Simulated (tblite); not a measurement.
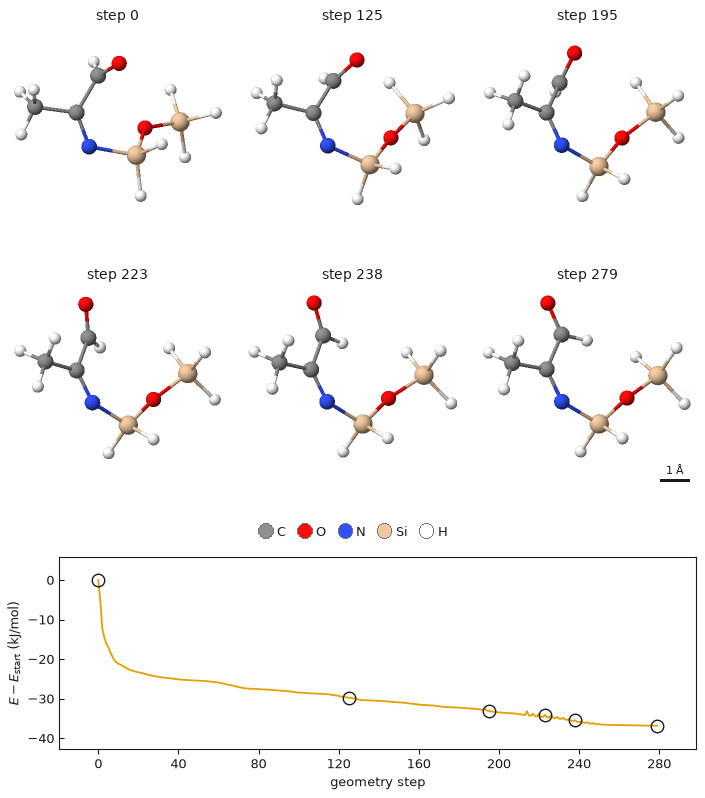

Frames of a relaxation of C3H9NO2Si2, marked on the history of the run. Style: ball-and-stick. Shown at a tilt.

Computed with GFN2-xTB geometry optimisation, gas phase in tblite 0.8.0. 

**Describe the path.**

The energy falls by 36.8 kJ/mol in 279 geometry steps. An O atom moves most after the best rigid fit: 2.08 Å. By element the largest moves are O 2.08 Å, H 1.33 Å, C 0.59 Å, Si 0.51 Å, N 0.18 Å. Among the contacts that change: N–Si 1.738 → 1.711 Å, C–C 1.520 → 1.493 Å, C–N 1.283 → 1.257 Å, C–O 1.227 → 1.202 Å. Bond angles that change, for instance: Si–O–Si 136.9° → 174.4°, C–N–Si 121.4° → 140.6°, N–Si–O 106.4° → 118.2°. Among other motions, groups turn about C–C by about 95°, N–Si by about 55°. From step 0 to 125: O and H atoms move most (0.98 Å), energy −29.7 kJ/mol. From step 125 to 195: an O atom moves most (0.92 Å), energy −3.33 kJ/mol. From step 195 to 223: an O atom moves most (0.73 Å), energy −1.00 kJ/mol. From step 223 to 238: an H atom moves most (0.36 Å), energy −1.37 kJ/mol. From step 238 to 279: an H atom moves most (0.53 Å), energy −1.36 kJ/mol.

Time and hardware: the GFN2-xTB geometry optimisation behind this (17 atoms in its input) took 1.9 s of wall time on one thread of Arm Neoverse V2, with a peak memory of 0.18 GiB. The host was shared with other jobs.
